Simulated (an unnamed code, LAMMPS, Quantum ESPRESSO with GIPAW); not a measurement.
# Separating shift and quadrupolar coupling in 17O MQMAS of a model amorphous fluorine-doped silica

The model is an amorphous fluorine-doped silica of 47 atoms, Si15F4O28, relaxed by DFT; shifts by GIPAW (PBE, against liquid water), field gradients by PAW. The triple-quantum MAS spectrum is simulated at 11.7 T (67.6 MHz, spin 5/2), sheared, with both axes in ppm so that δ_F1 = δ_iso − (10/17) δ_QIS and the centre of gravity δ_F2 = δ_iso + δ_QIS.

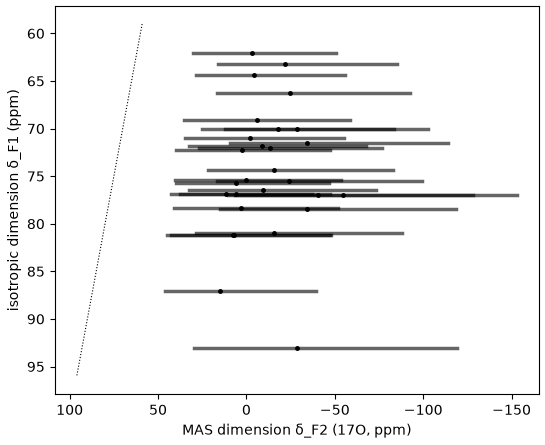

Each bar is the ridge of one atom, or of like atoms, drawn over its width; the dot is its centre of gravity, and the dotted line is δ_F1 = δ_F2.

| ridge | atoms | δ_F1 (ppm) | δ_F2 (ppm) |
| --- | --- | --- | --- |
| 1 | 1 | 93.08 | -28.43 |
| 2 | 1 | 87.10 | 14.85 |
| 3 | 1 | 81.21 | 7.33 |
| 4 | 1 | 81.19 | 7.22 |
| 5 | 1 | 80.99 | -15.67 |
| 6 | 1 | 78.41 | -34.18 |
| 7 | 1 | 78.34 | 3.30 |
| 8 | 1 | 76.98 | -54.43 |
| 9 | 1 | 76.93 | -40.32 |
| 10 | 1 | 76.91 | 11.57 |
| 11 | 1 | 76.87 | 5.89 |
| 12 | 1 | 76.47 | -9.56 |
| 13 | 1 | 75.72 | 5.66 |
| 14 | 1 | 75.49 | -24.12 |
| 15 | 1 | 75.43 | 0.03 |
| 16 | 1 | 74.37 | -15.43 |
| 17 | 1 | 72.27 | 2.62 |
| 18 | 1 | 72.08 | -13.09 |
| 19 | 1 | 71.84 | -8.66 |
| 20 | 1 | 71.51 | -34.18 |
| 21 | 1 | 71.01 | -1.90 |
| 22 | 1 | 70.00 | -17.87 |
| 23 | 1 | 70.00 | -28.34 |
| 24 | 1 | 69.11 | -5.86 |
| 25 | 1 | 66.29 | -24.50 |
| 26 | 1 | 64.39 | -4.35 |
| 27 | 1 | 63.22 | -21.73 |
| 28 | 1 | 62.01 | -3.36 |

Q: What are the isotropic shift and the quadrupolar product behind each ridge?

δ_iso = (17 δ_F1 + 10 δ_F2) / 27 and δ_QIS = (17/27)(δ_F2 − δ_F1) = −6000 (P_Q/ν0)² ppm, with P_Q = |C_Q| (1 + η²/3)^½.

| ridge | δ_iso (ppm) | P_Q (MHz) | surroundings in the model | mean bond (Å) | bridge angle (°) |
| --- | --- | --- | --- | --- | --- |
| 1 | 48.1 | 7.63 | bridging Si-O-Si | 1.679 | 144 |
| 2 | 60.3 | 5.88 | bridging Si-O-Si | 1.606 | 171 |
| 3 | 53.8 | 5.95 | bridging Si-O-Si | 1.613 | 150 |
| 4 | 53.8 | 5.95 | bridging Si-O-Si | 1.644 | 126 |
| 5 | 45.2 | 6.80 | bridging Si-O-Si | 1.641 | 150 |
| 6 | 36.7 | 7.34 | bridging Si-O-Si | 1.640 | 165 |
| 7 | 50.5 | 5.99 | bridging Si-O-Si | 1.620 | 143 |
| 8 | 28.3 | 7.93 | bridging Si-O-Si | 1.655 | 160 |
| 9 | 33.5 | 7.49 | bridging Si-O-Si | 1.635 | 169 |
| 10 | 52.7 | 5.59 | bridging Si-O-Si | 1.635 | 128 |
| 11 | 50.6 | 5.83 | bridging Si-O-Si | 1.648 | 129 |
| 12 | 44.6 | 6.42 | bridging Si-O-Si | 1.629 | 145 |
| 13 | 49.8 | 5.79 | bridging Si-O-Si | 1.638 | 130 |
| 14 | 38.6 | 6.91 | bridging Si-O-Si | 1.641 | 157 |
| 15 | 47.5 | 6.01 | bridging Si-O-Si | 1.635 | 130 |
| 16 | 41.1 | 6.56 | bridging Si-O-Si | 1.626 | 143 |
| 17 | 46.5 | 5.78 | bridging Si-O-Si | 1.622 | 133 |
| 18 | 40.5 | 6.39 | bridging Si-O-Si | 1.629 | 147 |
| 19 | 42.0 | 6.21 | bridging Si-O-Si | 1.639 | 129 |
| 20 | 32.4 | 7.11 | bridging Si-O-Si | 1.631 | 168 |
| 21 | 44.0 | 5.91 | bridging Si-O-Si | 1.626 | 129 |
| 22 | 37.5 | 6.49 | bridging Si-O-Si | 1.633 | 136 |
| 23 | 33.6 | 6.86 | bridging Si-O-Si | 1.624 | 158 |
| 24 | 41.3 | 5.99 | bridging Si-O-Si | 1.615 | 134 |
| 25 | 32.7 | 6.59 | bridging Si-O-Si | 1.628 | 146 |
| 26 | 38.9 | 5.74 | bridging Si-O-Si | 1.623 | 136 |
| 27 | 31.8 | 6.38 | bridging Si-O-Si | 1.615 | 153 |
| 28 | 37.8 | 5.60 | bridging Si-O-Si | 1.621 | 132 |

The last columns come from the model and can't be read from the spectrum alone. The shares of structural units belong to this one small cell, cooled at 10 K/ps, and are not those of a real glass. In tests on four oxide crystals this set-up gave field gradients 4 to 9 % above those of a second PAW code at oxygen, and 6 % below at Al in corundum. The response used a single k-point, (¼, ¼, ¼). In tests on three oxide cells of about 25 atoms that left errors of 1 to 3.5 ppm on Si and Al, under 1 ppm on B, Li and H and 5 to 12 ppm on O (r.m.s., against a shifted 2×2×2 mesh); other nuclei were not tested. Spans missed by up to 10 ppm on Si and Al and by tens of ppm on O, so none are given for anions. The reference line of 17O has a scatter of 5.0 ppm.

Measured cost of this study's runs, whether or not they are used above (PBE, Si15O28F4, 47 atoms), on shared hosts:

| program | run | k-mesh | cutoff | hardware | wall time |
| --- | --- | --- | --- | --- | --- |
| unnamed code | SCF and fields at the nuclei | 2×2×2 | 420 eV | 4 threads of Arm Neoverse V1 | 34 s |

Each time is that of one step. Some steps read the files of earlier runs, which need not all be listed here.

[Hosts, paths, dates, database ids (printed as entryN), source tags and the programs' standing remarks are cut or masked in the printed files.]

[Where a shifted k mesh is named, it is that of the shielding runs; field gradients and relaxations by the unnamed code can have run on the unshifted mesh.]

[This study's Quantum ESPRESSO runs used a patched development version (8.0dev).]
